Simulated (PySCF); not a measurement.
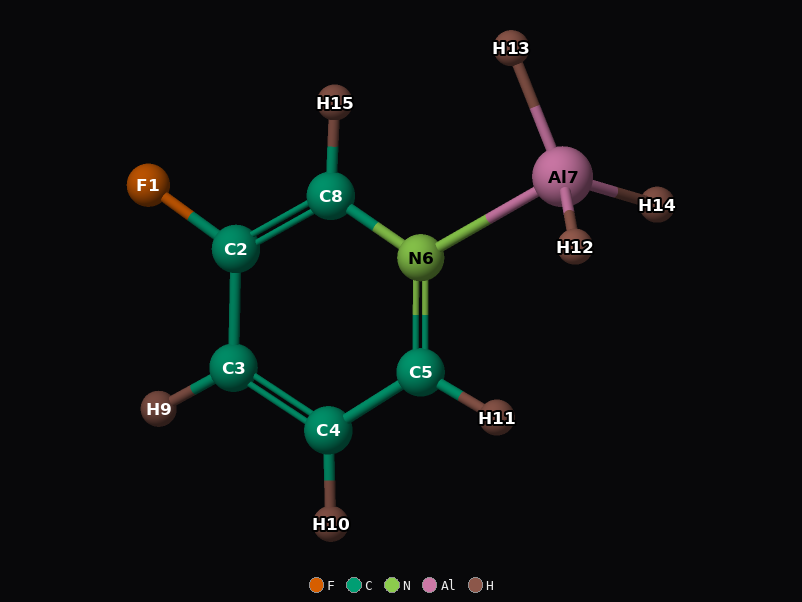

The geometry was computed by an optimisation with PBE0-D3(BJ)/def2-SVP. No frequency run is at hand to confirm it as a minimum. Method: B3LYP/pcJ-1 indirect spin-spin coupling, non-relativistic, gas phase (PySCF 2.14.0). Isotopes: 27Al, 13C, 19F, 1H, 15N.

Give the spin–spin coupling constants of these pairs, with the number of bonds between them: F1/C2, N6/Al7, F1/C3, F1/C8, C4/N6, N6/H13, N6/H15, N6/H11, F1/H15, F1/N6, F1/H9, N6/H10.

```tsv
pair	bonds apart	J (Hz)
F1, C2	1	−328.4
N6, Al7	1	2.5
F1, C3	2	15.1
F1, C8	2	27.1
C4, N6	2	2.7
N6, H13	2	−4.9
N6, H15	2	−6.7
N6, H11	2	−8.2
F1, H15	3	2.6
F1, N6	3	3.5
F1, H9	3	7.4
N6, H10	3	−2.9
```

Density functionals are unreliable for couplings to fluorine, so those rows may be far off.

Time and hardware: the B3LYP/pcJ-1 indirect spin-spin coupling run behind this (15 atoms in its input) took 2.8 min on one thread of Arm Neoverse N1, with a peak memory of 1.2 GiB. The host was shared with other jobs.
